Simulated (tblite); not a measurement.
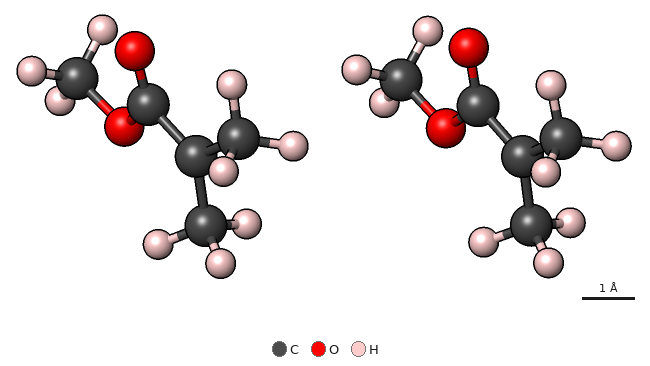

Two geometries of C5H9O2 (multiplicity 2), drawn at one scale. One is the start of a relaxation, the other its converged end. The picture is a ball-and-stick view, seen from a free direction.

Level of theory: GFN2-xTB geometry optimisation, gas phase (tblite). 

Question: Which one is relaxed?

Answer: The right one is the relaxed one. An O atom moves most after the best rigid fit: 0.23 Å. Largest moves by element: O 0.23 Å, H 0.11 Å, C 0.10 Å. Near-neighbour distances that change, for instance: C–C 1.479 → 1.432 Å, C–O 1.444 → 1.414 Å, C–O 1.203 → 1.222 Å, C–C 1.499 → 1.480 Å. Among the angles between lasting bonds that change: O–C–O 127.1° → 121.9°, O–C–C 109.7° → 113.0°, H–C–H 111.1° → 108.4°. Over 53 geometry steps the energy falls by 0.138 eV. Cost: 0.28 s on 1 thread of Arm Neoverse V1, with other jobs on the host.
